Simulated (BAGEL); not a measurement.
**BNH3S (SMILES N[B]S): CASCI(8 orbitals)/aug-cc-pVDZ (density fitting with cc-pvtz-jkfit, 5 roots)**

Aim: the vertical doublet–quartet gap of BNH3S at CASCI(8 orbitals)/aug-cc-pVDZ (density fitting with cc-pvtz-jkfit, 5 roots), from 2 runs. 

The results are computed with BAGEL 1.2.2.

7 further runs of the same task are left out: 2 that didn't finish, 5 set aside as unsound or not needed.

### 1 The structure to begin with

BNH3S: 6 atoms, total charge 0, spin state doublet. SMILES: `N[B]S`. The shape is that of a PBE0-D4/def2-TZVP optimisation. This is a higher conformer, about 7 kJ/mol above the lowest found by a separate search.

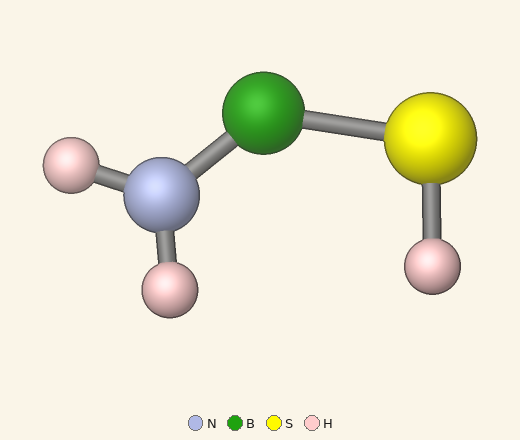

The structure, seen from a chosen angle (nitrogen light blue, boron green, sulfur yellow, hydrogen pink).

### 2 A single-point energy at CASCI(8 orbitals)/aug-cc-pVDZ (density fitting with cc-pvtz-jkfit, 5 roots)

The input, job.json:

```json
{ "bagel" : [

{
  "title" : "molecule",
  "basis" : "aug-cc-pvdz.json",
  "df_basis" : "cc-pvtz-jkfit",
  "angstrom" : false,
  "geometry" : [
    { "atom" : "N", "xyz" : [ -1.17389787,  0.15684727, -1.42995576 ] },
    { "atom" : "B", "xyz" : [ -1.01742855, -0.84187299,  0.97453176 ] },
    { "atom" : "S", "xyz" : [  1.47606508, -0.89799785,  3.22991989 ] },
    { "atom" : "H", "xyz" : [ -2.74803973,  0.03023562, -2.48612369 ] },
    { "atom" : "H", "xyz" : [  0.25605789,  1.07563211, -2.29904080 ] },
    { "atom" : "H", "xyz" : [  3.28661168,  0.35621337,  1.92336325 ] }
  ]
},
{ "title" : "hf", "charge" : 1 },
{ "title" : "fci", "nstate" : 5, "ncore" : 13, "nspin" : 1, "norb" : 8 }

]}
```

The basis set aug-cc-pVDZ is read from a file made from the Basis Set Exchange's data (not shown).

Launch:

```console
$ BAGEL_NUM_THREADS=1 BAGEL job.json > job.out
```

The log of the run:

```text
* using 1 threads per process

  ===============================================================
  ===============================================================

  *** Geometry ***

  { "atom" : "N", "xyz" : [     -1.173898,      0.156847,     -1.429956 ] },
  { "atom" : "B", "xyz" : [     -1.017429,     -0.841873,      0.974532 ] },
  { "atom" : "S", "xyz" : [      1.476065,     -0.897998,      3.229920 ] },
  { "atom" : "H", "xyz" : [     -2.748040,      0.030236,     -2.486124 ] },
  { "atom" : "H", "xyz" : [      0.256058,      1.075632,     -2.299041 ] },
  { "atom" : "H", "xyz" : [      3.286612,      0.356213,      1.923363 ] },

  Number of auxiliary basis functions:      369

  Since a DF basis is specified, we compute 2- and 3-index integrals:
    o Being stored without compression. Storage requirement is 0.030 GB

  Number of basis functions:      100
  Number of electrons      :       31

    * METHOD: MOLECULE                             0.14

  *** RHF ***

  === Nuclear Repulsion ===
    81.7052129106

      * DIIS with orbital gradients will be used.

  === RHF iteration (aug-cc-pvdz.json) ===
      0       -477.79412796          0.02393216           0.04
      1       -478.02351450          0.01921726           0.04
      2       -478.15291329          0.00268645           0.04
      3       -478.15644380          0.00062606           0.04
      4       -478.15667756          0.00019926           0.04
      5       -478.15670403          0.00004615           0.04
[... 7 lines of this table left out ...]
     13       -478.15670638          0.00000001           0.04
     14       -478.15670638          0.00000000           0.04
    * SCF iteration converged.

    * Permanent dipole moment:
           (    0.901789,    -0.185302,     1.191141) a.u.

    * METHOD: HF                                   0.70

  ---------------------------
        FCI calculation
  ---------------------------

  Performs exactly the same way as Knowles & Handy 1984 CPL

  o alpha-beta strings
      length:            84
  o size of the space
      determinant space:  1568
      spin-adapted space: 1008

  o single displacement lists (alpha)
      length:          1008
  o single displacement lists (beta)
      length:           392
 Constructing space of all determinants that can formed by removing 1 electron from 3 alpha and 2 beta electrons.

 Space is made up of 4 determinants.
  o forming links

     guess   0:   closed 11......             open ..1.....
     guess   1:   closed 11......             open ...1....
     guess   2:   closed 11......             open ....1...
     guess   3:   closed 11......             open .....1..
     guess   4:   closed 11......             open ......1.

  === FCI iteration ===

      0  0      -478.39484644     1.40e-03      0.00
      0  1      -478.25844183     7.55e-04      0.00
      0  2      -478.25653620     1.22e-03      0.00
      0  3      -478.24186488     1.14e-03      0.00
      0  4      -478.22785503     1.13e-03      0.00

[... 75 lines of this table left out ...]
     13  3 *    -478.24523386     1.10e-11      0.00
     13  4 *    -478.23131181     1.31e-11      0.00

     * ci vector, state   0, <S^2> = 0.7500
       22a.....     0.9953650838
       2aab....     0.0519307532

     * ci vector, state   1, <S^2> = 0.7500
       22.a....     0.9963535372
       2a.2....     0.0614029726

     * ci vector, state   2, <S^2> = 0.7500
       22..a...     0.9964178297

     * ci vector, state   3, <S^2> = 0.7500
       22...a..    -0.9946234471
       22....a.     0.0559670620
       2..2.a..     0.0532248994

     * ci vector, state   4, <S^2> = 0.7500
       22....a.     0.9938802284
       22...a..     0.0601298113
       2..2..a.    -0.0519702670

    * METHOD: FCI                                  0.10

  ===============================================================
```

Wall time 1.1 s (1 thread of Arm Neoverse V1, shared host).

The roots found:

| excited state | energy (eV) |
| --- | --- |
| 1 | 3.780 |
| 2 | 3.797 |
| 3 | 4.203 |
| 4 | 4.582 |

### 3 The quartet

The input, casci.json:

```json
{ "bagel": [

{
  "title": "molecule",
  "basis": "aug-cc-pvdz.json",
  "df_basis": "cc-pvtz-jkfit",
  "geometry": [
    { "atom": "N", "xyz": [    -1.17389787,     0.15684727,    -1.42995576 ] },
    { "atom": "B", "xyz": [    -1.01742855,    -0.84187299,     0.97453176 ] },
    { "atom": "S", "xyz": [     1.47606508,    -0.89799785,     3.22991989 ] },
    { "atom": "H", "xyz": [    -2.74803973,     0.03023562,    -2.48612369 ] },
    { "atom": "H", "xyz": [     0.25605789,     1.07563211,    -2.29904080 ] },
    { "atom": "H", "xyz": [     3.28661168,     0.35621337,     1.92336325 ] }
  ]
},

{ "title": "hf", "charge": 1 },

{ "title": "fci", "nstate": 5, "ncore": 13, "nspin": 3, "norb": 8 }

]}
```

The basis set aug-cc-pVDZ is read from a file made from the Basis Set Exchange's data (not shown).

Launch:

```console
$ BAGEL_NUM_THREADS=1 BAGEL casci.json > casci.out
```

The log of the run:

```text
* using 1 threads per process

  ===============================================================
  ===============================================================

  *** Geometry ***

  { "atom" : "N", "xyz" : [     -1.173898,      0.156847,     -1.429956 ] },
  { "atom" : "B", "xyz" : [     -1.017429,     -0.841873,      0.974532 ] },
  { "atom" : "S", "xyz" : [      1.476065,     -0.897998,      3.229920 ] },
  { "atom" : "H", "xyz" : [     -2.748040,      0.030236,     -2.486124 ] },
  { "atom" : "H", "xyz" : [      0.256058,      1.075632,     -2.299041 ] },
  { "atom" : "H", "xyz" : [      3.286612,      0.356213,      1.923363 ] },

  Number of auxiliary basis functions:      369

  Since a DF basis is specified, we compute 2- and 3-index integrals:
    o Being stored without compression. Storage requirement is 0.030 GB

  Number of basis functions:      100
  Number of electrons      :       31

    * METHOD: MOLECULE                             0.15

  *** RHF ***

  === Nuclear Repulsion ===
    81.7052129106

      * DIIS with orbital gradients will be used.

  === RHF iteration (aug-cc-pvdz.json) ===
      0       -477.79412796          0.02393216           0.04
      1       -478.02351450          0.01921726           0.04
      2       -478.15291329          0.00268645           0.04
      3       -478.15644380          0.00062606           0.04
      4       -478.15667756          0.00019926           0.04
      5       -478.15670403          0.00004615           0.04
[... 7 lines of this table left out ...]
     13       -478.15670638          0.00000001           0.04
     14       -478.15670638          0.00000000           0.04
    * SCF iteration converged.

    * Permanent dipole moment:
           (    0.901789,    -0.185302,     1.191141) a.u.

    * METHOD: HF                                   0.71

  ---------------------------
        FCI calculation
  ---------------------------

  Performs exactly the same way as Knowles & Handy 1984 CPL

  o alpha-beta strings
      length:            78
  o size of the space
      determinant space:  560
      spin-adapted space: 504

  o single displacement lists (alpha)
      length:          1400
  o single displacement lists (beta)
      length:            64
 Constructing space of all determinants that can formed by removing 1 electron from 4 alpha and 1 beta electrons.

 Space is made up of 4 determinants.
  o forming links

     guess   0:   closed 1.......             open .11.1...
     guess   1:   closed 1.......             open .11..1..
     guess   2:   closed 1.......             open .111....
     guess   3:   closed 1.......             open .11...1.
     guess   4:   closed 1.......             open .11....1

  === FCI iteration ===

      0  0      -478.16244630     2.41e-03      0.00
      0  1      -478.12932135     1.33e-03      0.00
      0  2      -478.12087501     2.99e-03      0.00
      0  3      -478.09767215     2.84e-03      0.00
      0  4      -478.09558541     2.70e-03      0.00

[... 75 lines of this table left out ...]
     13  3 *    -478.10744214     1.76e-11      0.00
     13  4 *    -478.10503109     8.14e-11      0.00

     * ci vector, state   0, <S^2> = 3.7500
       2aa.a...    -0.7446461070
       2aa..a..     0.6094937335
       2aa...a.    -0.2320082707
       2.aaa...     0.0955762176
       2.aa.a..    -0.0659124669
       2a..aa..    -0.0608748869

     * ci vector, state   1, <S^2> = 3.7500
       2aaa....     0.9610830467
       2aa....a     0.2125373147
       2a.a..a.    -0.0991362545
       2a.aa...    -0.0842869955
       2a.a.a..     0.0829942093

     * ci vector, state   2, <S^2> = 3.7500
       2aa.a...    -0.6014595792
       2aa...a.     0.5869383544
       2aa..a..    -0.5178685891
       2.aaa...     0.1006606994
       2.aa..a.    -0.0747482440
       2.aa.a..     0.0655724212

     * ci vector, state   3, <S^2> = 3.7500
       2aa...a.    -0.7599220917
       2aa..a..    -0.5837833250
       2aa.a...    -0.2409713749
       2.aa..a.     0.0942996339
       2.aa.a..     0.0834845459

     * ci vector, state   4, <S^2> = 3.7500
       2aa....a    -0.9611231929
       2aaa....     0.2123879233
       2.aa...a     0.1210954876
       2a..a..a     0.0539189841
       2a...a.a     0.0519649591

    * METHOD: FCI                                  0.09

  ===============================================================
```

Wall time 1.1 s (1 thread of Arm Neoverse V1, shared host).

The roots found:

| excited state | energy (eV) |
| --- | --- |
| 1 | 0.988 |
| 2 | 1.043 |
| 3 | 1.709 |
| 4 | 1.774 |

### 4 Summary of results

At CASCI(8 orbitals)/aug-cc-pVDZ (density fitting with cc-pvtz-jkfit, 5 roots), 13 inactive orbitals:

| quantity | value |
| --- | --- |
| doublet: energy of the lowest of 5 roots | -478.39971 Eh |
| doublet: lowest excitation energy | 3.78 eV |
| quartet: energy of the lowest of 5 roots | -478.17023 Eh |
| quartet: lowest excitation energy | 0.99 eV |
| vertical energy of the quartet above the doublet | 6.244 eV |

What this shows: At this shape the quartet lies 6.24 eV (602 kJ/mol) above the doublet.
